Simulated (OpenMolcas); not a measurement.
# Run report: BNH4, single-point calculation (part 1 of 2)

- system: BNH4, multiplicity 3
- method: CASPT2/ANO-XS-VDZ (OpenMolcas 26.06)

The geometry is that of the parent species in another charge or spin state. The geometry comes from this level: PBE0-D4/def2-TZVP.

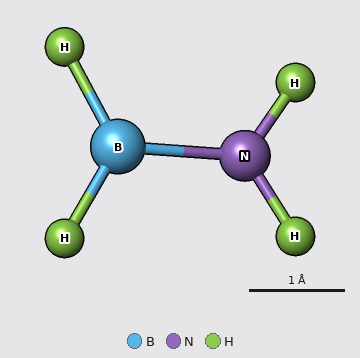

*The structure as given in the input (ball-and-stick view, seen at a tilt).*

Input
```
&gateway
  coord
  6
  angstrom
  B       -0.128200      -0.679600      -0.025600
  N        0.146100       0.677400       0.010800
  H        0.225800      -1.368000       0.887500
  H       -0.712000      -1.128700      -0.969200
  H       -0.121600       1.313700      -0.720800
  H        0.632000       1.121400       0.771300
  basis
  ANO-XS-VDZ
  group
  NoSym
  ricd

&seward

&rasscf
  fileorb
  $CurrDir/step2.RasOrb
  spin
  3
  nactel
  2 0 0
  inactive
  7
  ras2
  2
  orblisting
  Nothing
  orbappear
  Compact

&caspt2
  imaginary
  0.2
```

Machine: 1 thread of Arm Neoverse N1, 24 GiB of memory available, shared host.

Launched with:
```bash
export MOLCAS_MEM=1860
pymolcas step4.inp > step4.log
```

Log
```
--- Start Module: gateway ---

                                              &GATEWAY

                       available to each process: 1.9 GB of memory, 1 thread

++    Symmetry information:
      ---------------------

                    Character Table for C1

                             E
                    a        1  x, y, xy, Rz, z, xz, Ry, yz, Rx, I
--

++    Basis set information:
      ----------------------

      Basis set label: B.ANO-XS...3S2P.

      Electronic valence basis set:
      ------------------
      Associated Effective Charge   5.000000 au
      Associated Actual Charge      5.000000 au
      Nuclear Model: Finite nucleus - Gaussian distribution
        Gaussian exponent, Xi/bohr**(-2):  7.11787E+08

      Shell  nPrim  nBasis  Cartesian Spherical Contaminant
         s       8       3        X
         p       4       2        X

      Basis set label: N.ANO-XS...3S2P.

      Electronic valence basis set:
      ------------------
      Associated Effective Charge   7.000000 au
      Associated Actual Charge      7.000000 au
      Nuclear Model: Finite nucleus - Gaussian distribution
        Gaussian exponent, Xi/bohr**(-2):  6.28656E+08

      Shell  nPrim  nBasis  Cartesian Spherical Contaminant
         s       8       3        X
         p       4       2        X

      Basis set label: H.ANO-XS...2S.

      Electronic valence basis set:
      ------------------
      Associated Effective Charge   1.000000 au
      Associated Actual Charge      1.000000 au
      Nuclear Model: Finite nucleus - Gaussian distribution
        Gaussian exponent, Xi/bohr**(-2):  2.12482E+09

      Shell  nPrim  nBasis  Cartesian Spherical Contaminant
         s       4       2        X
--

++    Molecular structure info:
      -------------------------

                    ************************************************
                    **** Cartesian Coordinates / bohr, angstrom ****
                    ************************************************

     Center  Label                x              y              z                     x              y              z
        1      B1              -0.242263      -1.284258      -0.048377             -0.128200      -0.679600      -0.025600
        2      N2               0.276089       1.280100       0.020409              0.146100       0.677400       0.010800
        3      H3               0.426700      -2.585145       1.677132              0.225800      -1.368000       0.887500
        4      H4              -1.345485      -2.132934      -1.831523             -0.712000      -1.128700      -0.969200
        5      H5              -0.229791       2.482533      -1.362115             -0.121600       1.313700      -0.720800
        6      H6               1.194307       2.119139       1.457546              0.632000       1.121400       0.771300

                    ***************************************
                    *    InterNuclear Distances / bohr    *
                    ***************************************

               1 B1            2 N2            3 H3            4 H4            5 H5            6 H6
    1 B1       0.000000
    2 N2       2.617127        0.000000
    3 H3       2.262123        4.208033        0.000000
    4 H4       2.262069        4.208082        3.956740        0.000000
    5 H5       3.989333        1.900824        5.945533        4.771546        0.000000
    6 H6       3.989316        1.900650        4.771554        5.945472        3.179716        0.000000

                    *******************************************
                    *    InterNuclear Distances / angstrom    *
                    *******************************************

               1 B1            2 N2            3 H3            4 H4            5 H5            6 H6
    1 B1       0.000000
    2 N2       1.384924        0.000000
    3 H3       1.197064        2.226795        0.000000
    4 H4       1.197036        2.226821        2.093817        0.000000
    5 H5       2.111064        1.005873        3.146241        2.524994        0.000000
    6 H6       2.111055        1.005781        2.524998        3.146208        1.682633        0.000000

                    **************************************
                    *    Valence Bond Angles / degree    *
                    **************************************
                          Atom centers                 Phi
                      2 N2       1 B1       3 H3       119.00
                      2 N2       1 B1       4 H4       119.01
                      3 H3       1 B1       4 H4       121.99
                      1 B1       2 N2       5 H5       123.23
                      1 B1       2 N2       6 H6       123.24
                      5 H5       2 N2       6 H6       113.53

           ***************************************************************
           *              Valence Dihedral Angles / degree               *
           ***************************************************************
                    Atom centers                       Phi1     Phi2     Theta
           3 H3       1 B1       2 N2       5 H5        119.00   123.23   180.00
           3 H3       1 B1       2 N2       6 H6        119.00   123.24    -0.01
           4 H4       1 B1       2 N2       5 H5        119.01   123.23     0.01
           4 H4       1 B1       2 N2       6 H6        119.01   123.24   180.00
--

            Nuclear Potential Energy             32.31609304 au

--- Stop Module: gateway /rc=_RC_ALL_IS_WELL_ ---

--- Start Module: seward ---

                                              &SEWARD

                       available to each process: 1.9 GB of memory, 1 thread

               SEWARD will generate:
                  Multipole Moment integrals up to order  2
                  Kinetic Energy integrals
                  Nuclear Attraction integrals (finite nuclei - Gaussian type)
                  One-Electron Hamiltonian integrals
                  Velocity integrals
                  Orbital angular momentum around (  0.0429   0.1263  -0.0105 )
                  Velocity quadrupole around (  0.0429   0.1263  -0.0105 )
                  RI decomposed two-electron repulsion integrals stored Cholesky style
                   - acCD auxiliary basis
                   - CD Threshold:   1.00E-04

                   Integrals are discarded if absolute value <: 1.00E-14
                   Integral cutoff threshold is set to       <: 1.00E-16

            Nuclear Potential Energy             32.31609304 au

      Basis set specifications :
      Symmetry species         a
      Basis functions           26

--- Stop Module: seward /rc=_RC_ALL_IS_WELL_ ---

--- Start Module: rasscf ---

                                              &RASSCF

                       available to each process: 1.9 GB of memory, 1 thread

      Header of the ONEINT file:
      --------------------------

      OrdInt status: non-squared

      Cartesian coordinates in angstrom:
      -----------------------------------------------------
      No.  Label        X            Y            Z
      -----------------------------------------------------
       1   B1        -0.12820000  -0.67960000  -0.02560000
       2   N2         0.14610000   0.67740000   0.01080000
       3   H3         0.22580000  -1.36800000   0.88750000
       4   H4        -0.71200000  -1.12870000  -0.96920000
       5   H5        -0.12160000   1.31370000  -0.72080000
       6   H6         0.63200000   1.12140000   0.77130000
      -----------------------------------------------------
      Nuclear repulsion energy =   32.31609304

++    Wave function specifications:
      -----------------------------

      Number of closed shell electrons          14
      Number of electrons in active shells       2
      Max number of holes in RAS1 space          0
      Max nr of electrons in RAS3 space          0
      Number of inactive orbitals                7
      Number of active orbitals                  2
      Number of secondary orbitals              17
      Spin quantum number                      1.0
      State symmetry                             1
--

++    Orbital specifications:
      -----------------------

      Symmetry species                           1
                                                 a
      Frozen orbitals                            0
      Inactive orbitals                          7
      Active orbitals                            2
      RAS1 orbitals                              0
      RAS2 orbitals                              2
      RAS3 orbitals                              0
      Secondary orbitals                        17
      Deleted orbitals                           0
      Number of basis functions                 26
--

++    CI expansion specifications:
      ----------------------------

      Number of CSFs                             1
      Number of determinants                     1
      Number of root(s) required                 1
      Root chosen for geometry opt.              1
      CI root used                               1

      highest root included in the CI            1
      max. size of the explicit Hamiltonian      1
--

++    Optimization specifications:
      ----------------------------

      RASSCF algorithm: LK RI/DF
      Maximum number of macro iterations       200
      Maximum number of SX iterations          100
      Threshold for RASSCF energy            1.000E-08
      Threshold for max MO rotation          1.000E-01
      Threshold for max BLB element          1.000E-04
      Level shift parameter                  5.000E-01
      Make Quasi-Newton update
--

      The MO-coefficients are taken from the file:
      step2.RasOrb
      Title: RASSCF average (pseudo-natural) orbitals

      Total molecular charge    0.00

      ************************************************************************************************************************
      *                                            Wave function control section                                             *
      ************************************************************************************************************************

                                         RASSCF iterations: Energy and convergence statistics
                                         ----------------------------------------------------
```

The OpenMolcas run behind this (6 atoms in its input) needed 5.4 s (wall time) on one thread of Arm Neoverse N1. The machine was shared with other jobs.
